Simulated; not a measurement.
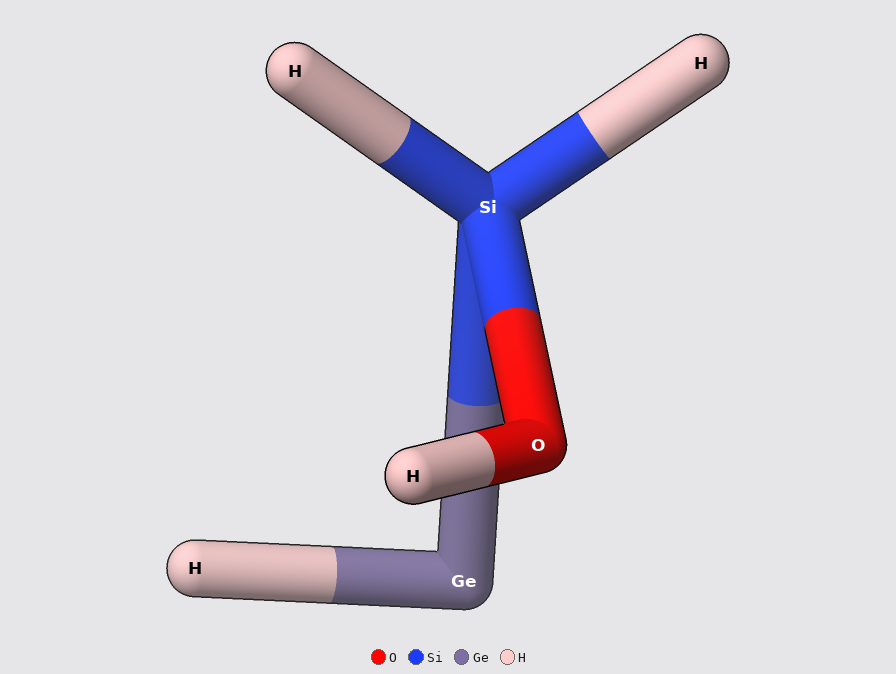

Computed geometry: PBE-D4/def2-SVP optimisation. No frequency run is at hand to confirm it as a minimum. Method: RKS PBE-D4/def2-SVP.

Predict the main results.

The species is GeH4OSi.
- dipole moment: 1.42 D
- dispersion correction: −14.4 kJ/mol

The run behind this (7 atoms in its input) took 18 s (wall time) on 2 threads of Arm Neoverse V1. The host was shared, and the program was a development build.
